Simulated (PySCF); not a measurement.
## NMR shielding calculation of C2H14F2GeN4OSi3

The run: NMR shielding calculation of C2H14F2GeN4OSi3, SMILES CO[Si@@H]1N[Si@@H](F)[NH][GeH2][NH][Si@](C)(F)N1. Method and program: GIAO PBE0/6-31G* NMR shielding, non-relativistic, gas phase (PySCF 2.14.0).

The geometry comes from this level: GFN2-xTB. Figures and captions count atoms from 1; the log counts them from 0 in places.

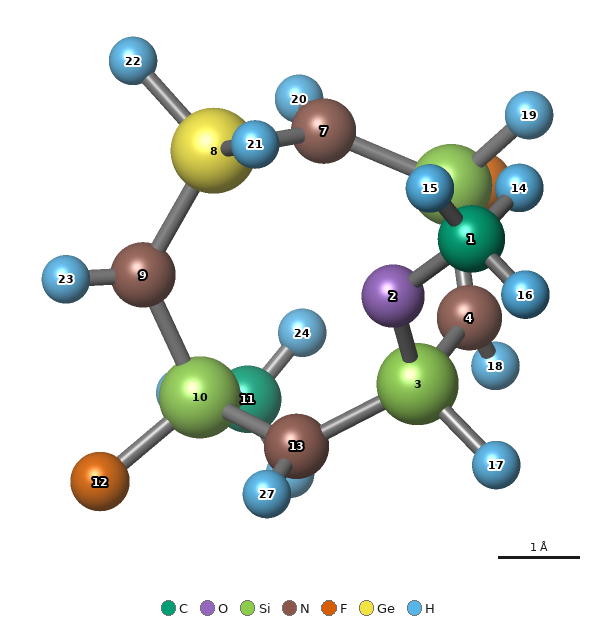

Fig. 1: The structure (ball-and-stick view, seen at a tilt; atoms are numbered from 1 in the order of the input). Sticks mark near contacts.

**Input file**
```
{"job": {"xc": "PBE0", "basis": "6-31G*", "kind": "nmr", "pop": false}, "charge": 0, "multiplicity": 1}
C     -2.302262     1.308926    -1.973440
O     -1.364655     0.318106    -1.658671
Si    -1.539088    -0.806731    -0.499398
N     -1.466148    -0.031565     1.044873
Si    -0.694814     1.451665     1.450716
F     -0.519336     1.383949     3.059589
N      0.889603     1.747981     0.855066
Ge     1.686953     1.344941    -0.724678
N      2.230020    -0.390993    -0.683351
Si     1.343808    -1.749606    -0.086830
C      1.381464    -1.852733     1.798978
F      2.145724    -3.016165    -0.722983
N     -0.253928    -1.934685    -0.713546
H     -2.465716     1.974412    -1.123231
H     -1.912066     1.884671    -2.812556
H     -3.256240     0.856443    -2.255191
H     -2.821218    -1.503403    -0.602160
H     -1.669097    -0.623667     1.832940
H     -1.571003     2.588253     1.185365
H      1.552754     1.960976     1.585818
H      0.778991     1.704833    -1.863309
H      2.963891     2.162279    -0.783077
H      2.979877    -0.622115    -1.319880
H      1.040837    -0.927635     2.249540
H      0.742538    -2.652510     2.158244
H      2.386846    -2.047693     2.158344
H     -0.307628    -2.501511    -1.545010
```

The first line tells a small driver script what to run in PySCF; the rest is the geometry in Å.

Launched with:
```bash
OMP_NUM_THREADS=1 python <driver script> task.json out
```

**Output**
```
coarse grid: 107880 points
cycle   1  E = -3522.5209632589  dE =  1.140e+00  |g| = 1.253e+00  |ddm| = 4.982e+00
cycle   2  E = -3522.2772154960  dE =  2.437e-01  |g| = 1.707e+00  |ddm| = 2.421e+00
cycle   3  E = -3522.8048650112  dE = -5.276e-01  |g| = 1.416e-01  |ddm| = 1.527e+00
cycle   4  E = -3522.8081990062  dE = -3.334e-03  |g| = 5.961e-02  |ddm| = 1.558e-01
cycle   5  E = -3522.8088832185  dE = -6.842e-04  |g| = 1.264e-02  |ddm| = 5.620e-02
cycle   6  E = -3522.8089169054  dE = -3.369e-05  |g| = 3.478e-03  |ddm| = 1.388e-02
cycle   7  E = -3522.8089195666  dE = -2.661e-06  |g| = 4.177e-04  |ddm| = 3.184e-03
final grid: 224824 points
cycle   8  E = -3522.8089082867  dE = -1.626e-07  |g| = 4.643e-04  |ddm| = 3.245e-03
cycle   9  E = -3522.8089082575  dE =  2.921e-08  |g| = 6.250e-04  |ddm| = 9.358e-04
cycle  10  E = -3522.8089083326  dE = -7.505e-08  |g| = 6.144e-05  |ddm| = 5.206e-04
cycle  11  E = -3522.8089083334  dE = -7.931e-10  |g| = 1.239e-05  |ddm| = 7.155e-05
```

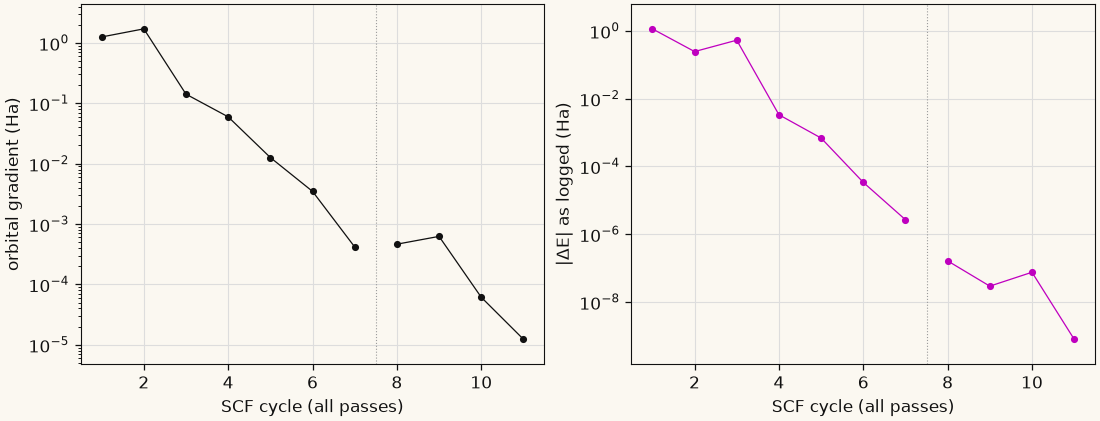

Fig. 2: Convergence of the self-consistent field: orbital gradient and size of the energy change against the SCF cycle. The dotted line marks the change from a coarse to the final integration grid. The first 7 cycles use a coarse grid, the final grid takes over at cycle 8, and the field converges after 11 cycles in all.

```
converged SCF energy = -3522.8089083334

GIAO shielding tensors (ppm)
atom      isotropic    diamagn.    paramagn.     s11        s22        s33       span
  0 C      147.658     243.536     -95.879    122.150    127.785    193.038     70.887
  1 O      300.535     398.804     -98.269    253.869    313.864    333.872     80.004
  2 Si     435.091     887.756    -452.664    408.847    436.799    459.627     50.779
  3 N      216.938     329.291    -112.353    191.364    212.031    247.420     56.055
  4 Si     426.404     881.955    -455.551    410.992    426.087    442.133     31.142
  5 F      348.491     468.519    -120.027    307.664    341.296    396.515     88.851
  6 N      228.428     321.837     -93.409    219.151    219.628    246.504     27.353
  7 Ge    1559.053    2762.706   -1203.652   1465.684   1565.952   1645.525    179.840
  8 N      227.455     320.705     -93.250    189.254    233.692    259.419     70.166
  9 Si     416.883     880.867    -463.985    391.129    414.520    444.999     53.869
 10 C      190.604     256.053     -65.449    183.599    186.469    201.745     18.146
 11 F      344.367     467.173    -122.805    305.845    328.646    398.611     92.766
 12 N      206.069     327.652    -121.583    192.971    193.629    231.608     38.638
 13 H       28.615      30.602      -1.987     23.356     27.975     34.514     11.157
 14 H       28.560      29.662      -1.102     24.042     26.391     35.249     11.207
 15 H       28.553      28.223       0.330     23.924     25.907     35.829     11.905
 16 H       27.122      31.198      -4.076     23.237     23.986     34.144     10.907
 17 H       31.749      33.596      -1.847     26.259     28.115     40.874     14.614
 18 H       26.696      30.615      -3.919     23.061     23.907     33.121     10.059
 19 H       31.498      31.080       0.419     23.326     28.808     42.361     19.035
 20 H       26.466      33.646      -7.180     19.255     22.610     37.533     18.277
 21 H       27.043      29.567      -2.524     19.638     21.399     40.093     20.455
 22 H       32.208      29.769       2.439     23.012     28.956     44.657     21.645
 23 H       31.953      35.834      -3.880     26.734     31.308     37.818     11.083
 24 H       32.198      31.858       0.340     28.319     29.442     38.833     10.513
 25 H       32.103      30.272       1.831     27.942     28.806     39.561     11.619
 26 H       31.268      31.220       0.048     24.438     28.226     41.140     16.702
```

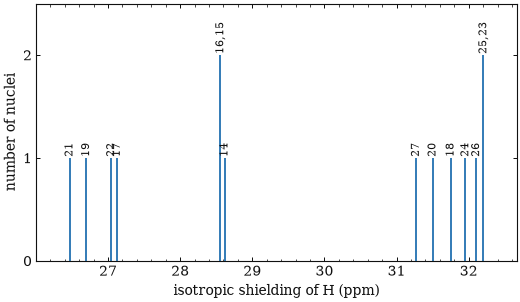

Fig. 3: Isotropic shieldings of the hydrogen nuclei in this fixed geometry, labelled by atom number; shielding grows to the right, so chemical shift grows to the left. The least shielded is H21 (26.5 ppm), the most shielded H23 (32.2 ppm).

**Key numbers**

| quantity | value |
| --- | --- |
| outcome | converged |
| total energy | −3522.808908 hartree |
| HOMO | −6.90 eV |
| LUMO | 0.72 eV |
| dipole moment | 1.72 D |
| isotropic shielding, C | 147.7 to 190.6 ppm |
| isotropic shielding, O | 300.5 ppm |
| isotropic shielding, Si | 416.9 to 435.1 ppm |
| isotropic shielding, N | 206.1 to 228.4 ppm |
| isotropic shielding, F | 344.4 to 348.5 ppm |
| hardware | 1 CPU thread, shared host |
| wall time | 89 s |
| peak memory | 1.4 GiB |

Spin–orbit coupling is left out, which matters for the heavy atoms.

Hardware: one thread of Arm Neoverse V1. The machine was shared with other jobs.
